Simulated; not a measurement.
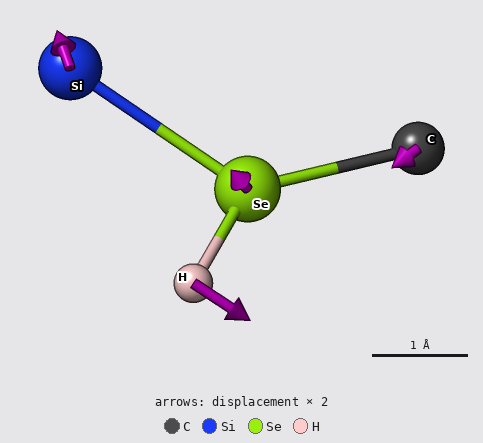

A relaxation of CHSeSi (multiplicity 2). The starting structure is drawn; purple arrows show the displacements, 2 times their true length. The two geometries are superimposed by the best rigid fit.

Style: ball-and-stick. Shown at a tilt.

Computed with UKS PBE-D4/def2-SVP.

Input file:
```yaml
crystal:
  periodic: [false, false, false]
  atoms:
    - {symbol: C, position_ang: [0.673509, 1.721214, -2.118932]}
    - {symbol: Si, position_ang: [-0.568454, -0.280942, 0.871318]}
    - {symbol: Se, position_ang: [0.736679, 0.191525, -0.911222]}
    - {symbol: H, position_ang: [1.748025, -0.818903, -0.558497]}
basis:
  gaussian: {orbitals: def2-SVP}
magnetization: {spin_polarized: true, initial_magnetization: 1}
hamiltonian: {xc: pbe, dispersion: d4}
relax: {f_tol: 0.03, max_steps: 250}
```

Command:
```bash
dft run in.yaml --threads 2 --pin off --events-out ev --progress --plain --max-ram 4352MiB
```

Q: Describe the change and its energy.

A: H4 moves most after the best rigid fit: 0.36 Å. Largest moves by element: H 0.36 Å, Si 0.25 Å, C 0.19 Å, Se 0.17 Å. Near-neighbour distances that change, for instance: C1–Se3 1.950 → 1.879 Å, Se3–H4 1.472 → 1.534 Å, Si2–Se3 2.259 → 2.316 Å. Among the angles between lasting bonds that change: Si2–Se3–H4 93.7° → 117.6°, C1–Se3–H4 135.1° → 113.2°. After 5 geometry steps the energy has fallen by 29.9 kJ/mol. Largest force component: 1.1 eV/Å at the start, 0.03 eV/Å at the end.

Cost: a run of the calculation behind this (4 atoms in its input) took 50 s of wall time on 2 threads of Intel Xeon Platinum 8259CL. The host was shared, so the time is rough. The program was a development build.
